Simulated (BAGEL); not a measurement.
**SiHClO (SMILES O[Si]Cl) at HF/3-21G (density fitting with qzvpp-jkfit)**

What is the electronic atomisation energy of SiHClO at HF/3-21G (density fitting with qzvpp-jkfit)? 

Program for the calculation: BAGEL 1.2.2.

19 further runs of the same task are left out: 1 that didn't finish, 18 set aside as unsound or not needed.

## (1) The system as given

SiHClO: 4 atoms, total charge 0, spin state singlet. SMILES: `O[Si]Cl`. The coordinates come from a PBE0-D4/def2-TZVP relaxation.

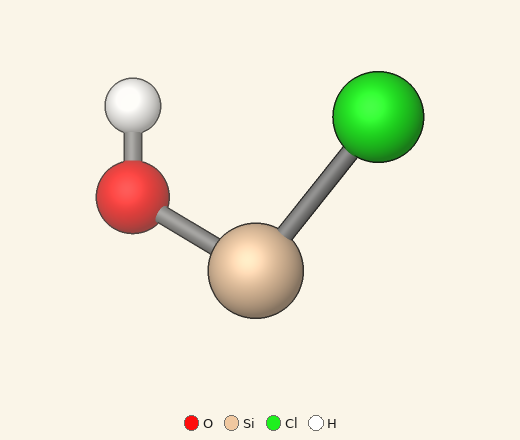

The structure, seen from a chosen angle (oxygen red, silicon light orange, chlorine green, hydrogen white).

## (2) A single-point energy at HF/3-21G (density fitting with qzvpp-jkfit)

The input, input.json:

```json
{ "bagel": [

{
  "title": "molecule",
  "basis": "3-21g",
  "df_basis": "qzvpp-jkfit",
  "angstrom": true,
  "geometry": [
    { "atom": "O", "xyz": [   -0.911800,    0.450200,   -0.308700 ] },
    { "atom": "Si", "xyz": [   -0.434200,   -0.789700,    0.647000 ] },
    { "atom": "Cl", "xyz": [    1.662300,   -0.701000,    0.421400 ] },
    { "atom": "H", "xyz": [   -0.260800,    0.980400,   -0.780000 ] }
  ]
},
{
  "title": "hf"
},
{
  "title": "print",
  "file": "orbitals.molden",
  "orbitals": true
}

]}
```

On the command line:

```bash
$ BAGEL_NUM_THREADS=1 BAGEL input.json > input.out
```

The program printed:

```text
* using 1 threads per process

  ===============================================================
  ===============================================================

  *** Geometry ***

  { "atom" : "O", "xyz" : [     -1.723052,      0.850755,     -0.583358 ] },
  { "atom" : "Si", "xyz" : [     -0.820519,     -1.492317,      1.222653 ] },
  { "atom" : "Cl", "xyz" : [      3.141292,     -1.324698,      0.796331 ] },
  { "atom" : "H", "xyz" : [     -0.492841,      1.852687,     -1.473986 ] },

  Number of auxiliary basis functions:      351

  Since a DF basis is specified, we compute 2- and 3-index integrals:
    o Being stored without compression. Storage requirement is 0.004 GB

  Number of basis functions:       37
  Number of electrons      :       40

    * METHOD: MOLECULE                             0.08

  *** RHF ***

  === Nuclear Repulsion ===
   131.4278282395

      * DIIS with orbital gradients will be used.

  === RHF iteration (3-21g) ===
      0       -819.67611765          0.03129142           0.01
      1       -819.75125735          0.02129831           0.01
      2       -819.79162524          0.00133770           0.01
      3       -819.79217102          0.00045885           0.01
      4       -819.79225868          0.00012998           0.01
      5       -819.79226894          0.00002916           0.01
      6       -819.79226929          0.00000633           0.01
      7       -819.79226931          0.00000173           0.01
      8       -819.79226931          0.00000078           0.01
      9       -819.79226931          0.00000020           0.01
     10       -819.79226931          0.00000004           0.01
     11       -819.79226931          0.00000002           0.01
     12       -819.79226931          0.00000000           0.01
    * SCF iteration converged.

    * Permanent dipole moment:
           (    0.506306,    -0.339488,     0.233487) a.u.

    * METHOD: HF                                   0.25

    * METHOD: PRINT                                0.00

  ===============================================================
```

Run time: 0.46 s. Hardware: 1 thread of Arm Neoverse V1, shared host.

## (3) The Cl atom, same level

The input, input.json:

```json
{ "bagel": [

{
  "title": "molecule",
  "basis": "3-21g",
  "df_basis": "qzvpp-jkfit",
  "angstrom": true,
  "geometry": [
    { "atom": "Cl", "xyz": [       0.000000,       0.000000,       0.000000 ] }
  ]
},

{ "title": "uhf", "charge": 0, "nopen": 1 },

{ "title": "print", "file": "orbitals.molden", "orbitals": true }

]}
```

Run the same way, it converges to -457.27650 Eh (log not shown).

## (4) The H atom, same level

The input, calc.json:

```json
{ "bagel": [

{
  "title": "molecule",
  "basis": "3-21g",
  "df_basis": "qzvpp-jkfit",
  "angstrom": true,
  "geometry": [
    { "atom": "H", "xyz": [    0.000000,    0.000000,    0.000000 ] }
  ]
},
{ "title": "uhf", "nopen": 1 },
{ "title": "print", "file": "orbitals.molden", "orbitals": true }

]}
```

Run the same way, it converges to -0.49620 Eh (log not shown).

## (5) The O atom

The input, input.json:

```json
{ "bagel" : [

{
  "title" : "molecule",
  "basis" : "3-21g",
  "df_basis" : "qzvpp-jkfit",
  "angstrom" : "true",
  "geometry" : [
    { "atom" : "O", "xyz" : [    0.000000,    0.000000,    0.000000 ] }
  ]
},
{
  "title" : "uhf",
  "nopen" : 2
},
{
  "title" : "print",
  "file" : "orbitals.molden",
  "orbitals" : "true"
}

]}
```

On the command line:

```bash
$ BAGEL_NUM_THREADS=1 BAGEL input.json > input.out
```

The program printed:

```text
* using 1 threads per process

  ===============================================================
  ===============================================================

  *** Geometry ***

  { "atom" : "O", "xyz" : [      0.000000,      0.000000,      0.000000 ] },

  Number of auxiliary basis functions:       77

  Since a DF basis is specified, we compute 2- and 3-index integrals:
    o Being stored without compression. Storage requirement is 0.000 GB

  Number of basis functions:        9
  Number of electrons      :        8

    * METHOD: MOLECULE                             0.01

  *** Open-shell HF ***

  === Nuclear Repulsion ===
     0.0000000000

      * DIIS with orbital gradients will be used.

  === UHF iteration (3-21g) ===
      0        -74.38774432          0.02822767           0.00
      1        -74.39295470          0.00770985           0.00
      2        -74.39342859          0.00218198           0.00
      3        -74.39350053          0.00058964           0.00
      4        -74.39350590          0.00011977           0.00
      5        -74.39350641          0.00000224           0.00
      6        -74.39350641          0.00000087           0.00
      7        -74.39350641          0.00000022           0.00
      8        -74.39350641          0.00000001           0.00
    * SCF iteration converged.

    * S^2 (UHF) is 2.0011

    * Permanent dipole moment:
           (   -0.000000,    -0.000000,    -0.000000) a.u.

    * METHOD: UHF                                  0.02

    * METHOD: PRINT                                0.00

  ===============================================================
```

Run time: 0.16 s. Hardware: 1 thread of Arm Neoverse V1, shared host.

## (6) The Si atom, same level

The input, input.json:

```json
{ "bagel": [

{
  "title": "molecule",
  "basis": "3-21g",
  "df_basis": "qzvpp-jkfit",
  "angstrom": true,
  "geometry": [
    { "atom": "Si", "xyz": [    0.000000,    0.000000,    0.000000 ] }
  ]
},
{
  "title": "uhf",
  "nopen": 2
},
{
  "title": "print",
  "file": "orbitals.molden",
  "orbitals": true
}

]}
```

Run the same way, it converges to -287.34439 Eh (log not shown).

## (7) What came out

At HF/3-21G (density fitting with qzvpp-jkfit):

| quantity | value |
| --- | --- |
| molecule: total energy | -819.79227 Eh |
| molecule: dipole moment | 1.66 D |
| molecule: HOMO energy | -10.32 eV |
| molecule: LUMO energy | 0.89 eV |
| molecule: HOMO–LUMO gap | 11.21 eV |
| Cl atom: total energy | -457.27650 Eh |
| Cl atom: dipole moment | 0.00 D |
| Cl atom: ⟨S²⟩ | 0.750 |
| H atom: total energy | -0.49620 Eh |
| H atom: dipole moment | 0.00 D |
| H atom: ⟨S²⟩ | 0.750 |
| O atom: total energy | -74.39351 Eh |
| O atom: dipole moment | 0.00 D |
| O atom: ⟨S²⟩ | 2.001 |
| Si atom: total energy | -287.34439 Eh |
| Si atom: dipole moment | 0.00 D |
| Si atom: ⟨S²⟩ | 2.000 |
| electronic atomisation energy | 7.665 eV |

Taking the molecule apart into free atoms costs 7.66 eV (740 kJ/mol), before zero-point energy and without spin-orbit coupling. Hartree–Fock lacks the correlation of the bonding pairs, which as a rule makes this value much too low; in minimal bases other errors can mask that. The basis has no polarisation functions, which makes bonds too weak.
